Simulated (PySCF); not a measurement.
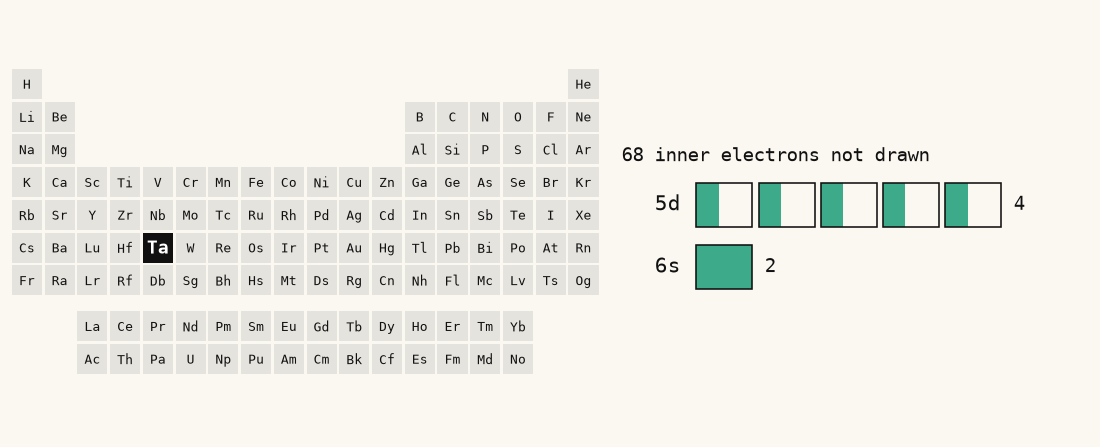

**Figure 1.** Left, the place of tantalum in the periodic table; right, the outer shells of the nominal configuration: a box for each of the 2l + 1 orbitals, shaded by the share of the shell that is filled, with the electron count at the right.

Atomic calculation, with input and output: Ta⁻

Ta⁻, configuration 1s2 2s2 2p6 3s2 3p6 3d10 4s2 4p6 4d10 4f14 5s2 5p6 5d4 6s2, multiplicity 5. Computed at this level: unrestricted PBE0, aug-cc-pVDZ-PP with ECP60, scalar-relativistic core potential (PySCF).

**Input file**
```python
from pyscf import gto, scf, dft, mp, cc
mol = gto.M(atom="Ta 0 0 0", charge=-1, spin=4, symmetry="D2h",
            basis="aug-cc-pVDZ-PP",
            ecp="aug-cc-pVDZ-PP")
mf = dft.UKS(mol, xc="PBE0")
mf.irrep_nelec = {'Ag': (3, 2), 'B1g': (1, 0), 'B2g': (1, 0), 'B3g': (1, 0), 'B1u': (1, 1), 'B2u': (1, 1), 'B3u': (1, 1)}
mf.kernel()
```

The script is an equivalent of what the driver set up; the driver started from orbitals of its own, so the log can be shorter than this script's would be, and it computed the properties (radii, ⟨L²⟩, response) afterwards. It held the occupations shell by shell, which the script's counts by irreducible representation don't always enforce.

Hardware: 1 CPU thread, shared host.

**Log (extracts)**
```
damping factor = 0
level_shift factor = 0
DIIS = <class 'pyscf.scf.diis.CDIIS'>
diis_start_cycle = 1
diis_space = 10
diis_damp = 0
SCF conv_tol = 1e-09
SCF conv_tol_grad = None
number electrons alpha = 9  beta = 5
XC functionals = PBE0
    C. Adamo and V. Barone.,  J. Chem. Phys. 110, 6158 (1999)
    M. Ernzerhof and G. E. Scuseria.,  J. Chem. Phys. 110, 5029 (1999)
cycle= 1 E= -57.2890477443419  delta_E= -0.0146  |g|= 0.0279  |ddm|= 0.918
cycle= 2 E= -57.2907092299192  delta_E= -0.00166  |g|= 0.0411  |ddm|= 0.249
cycle= 3 E= -57.2921295876595  delta_E= -0.00142  |g|= 0.00705  |ddm|= 0.13
cycle= 4 E= -57.2924640469034  delta_E= -0.000334  |g|= 0.00132  |ddm|= 0.137
cycle= 5 E= -57.2924689615136  delta_E= -4.91e-06  |g|= 0.000602  |ddm|= 0.0126
cycle= 6 E= -57.2924696132807  delta_E= -6.52e-07  |g|= 5.97e-05  |ddm|= 0.00344
cycle= 7 E= -57.2924696452688  delta_E= -3.2e-08  |g|= 2.27e-05  |ddm|= 0.00152
cycle= 8 E= -57.2924696493598  delta_E= -4.09e-09  |g|= 2.77e-06  |ddm|= 0.000665
cycle= 9 E= -57.2924696494516  delta_E= -9.18e-11  |g|= 4.96e-07  |ddm|= 9.34e-05
converged SCF energy = -57.2924696494516  <S^2> = 6.0473792  2S+1 = 5.0189159
```

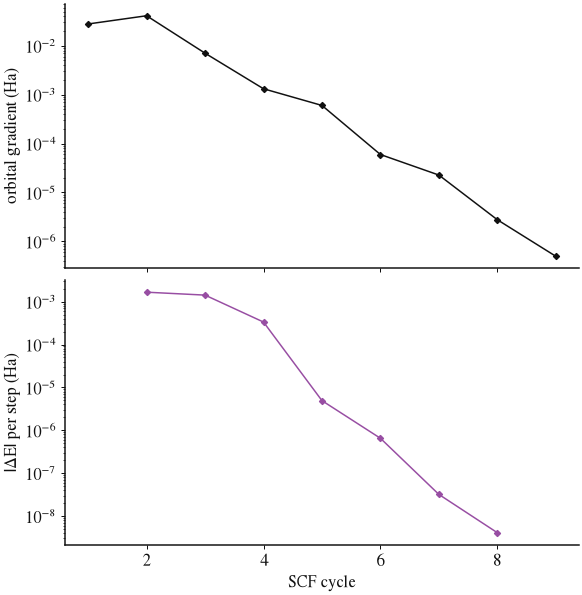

**Figure 2.** Convergence: orbital gradient and change of the energy from step to step (the smallest changes aren't drawn) against the SCF cycle. The residual falls almost steadily, with no more than small rises or pauses. It goes from 0.028 to 5.0×10⁻⁷ in 9 steps.

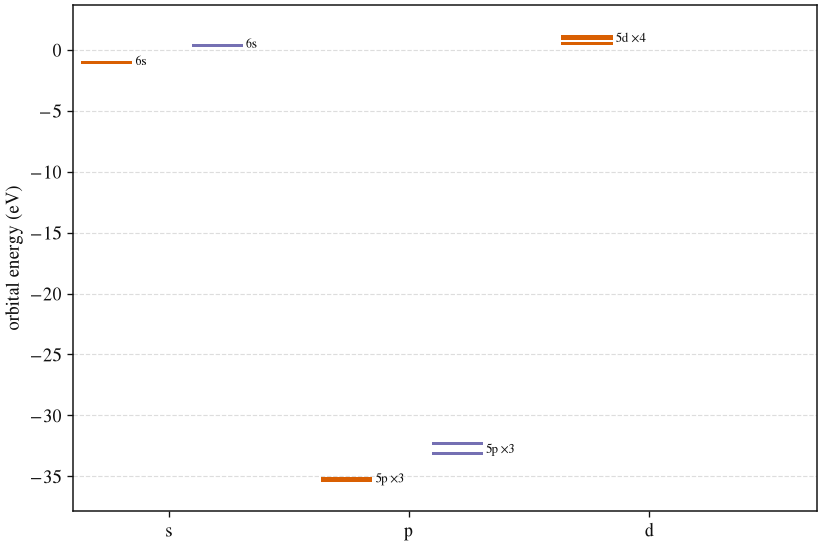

**Figure 3.** Orbital energies of the mean field, from the top down to −35.3 eV, by angular momentum, α spin at the left of each column and β at the right; ×n counts the orbitals under one label. The highest filled orbital is 5d α at 1.13 eV, the lowest empty one p α at 2.53 eV. A filled level above zero isn't a property of the atom (see the remarks).

**Summary**

| quantity | value |
| --- | --- |
| outcome | converged; a filled orbital lies above zero |
| total energy (valence electrons, under a core potential) | −57.292470 hartree |
| ⟨S²⟩ | 6.047 |
| ⟨L²⟩ | 6.07 |
| SCF iterations | 9 |
| CPU time | 1.2 s (integrals apart) |

**Notes**

The highest filled orbital (5d, 1.13 eV) lies above zero. That is common for anions, where the functional's self-interaction leaves the outer electrons unbound; only the finite basis holds them, so such levels depend on it.
